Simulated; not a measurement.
GaP wire along [110], 8 atoms a period, H-terminated: electronic bands.

Method: DFT PBE, plane waves, PAW; bands of a perfect wire; PAW set soft_1. Settings: cutoff 420 eV, 1×1×21 k-mesh, Fermi-Dirac occupations, smearing width 0.05 eV, PAW set soft 1. The program's warnings: xc potential rough in thin density.

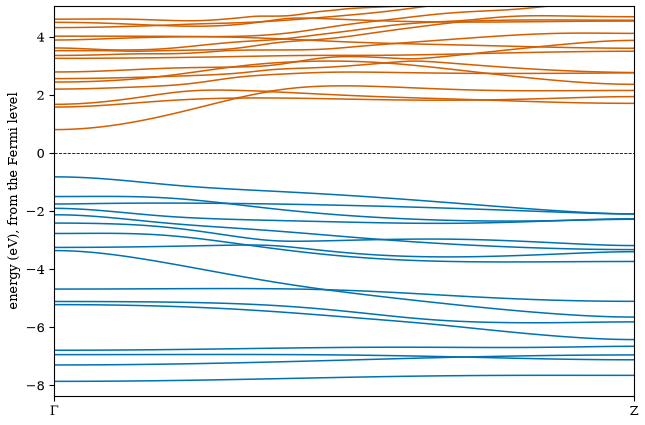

Electronic bands along the path; lines of filled and empty bands in two colours.

Question: What does this show?

The 80 valence electrons fill 40 bands exactly, which allows a gap. On this path the gap is direct, 1.63 eV, with the valence top at Γ and the conduction bottom at Γ.

Electronic bands along the path, in eV, zero at the Fermi level:

```tsv
point	band 37	band 38	band 39	band 40	band 41	band 42	band 43	band 44
Γ	-1.90	-1.75	-1.50	-0.82	0.81	1.58	1.68	2.20
Z	-2.28	-2.26	-2.10	-2.09	1.71	1.94	2.16	2.37
```

Cost of the run (SCF, bands and DOS, PBE, GaPH2, 16 atoms, k-mesh 1×1×21, cutoff 420 eV): 91 s of wall time on 4 threads of Intel Xeon Platinum 8259CL at 2.50GHz (Skylake/Cascade Lake), shared host.

[Logs are printed without paths, hosts, clocks, repeated set-up lines and the standing remarks that a program may print on its own settings, such as how far it seeks lower states.]

[Hosts, paths, dates, database ids (printed as entryN), source tags and the programs' standing remarks are cut or masked in the printed files.]
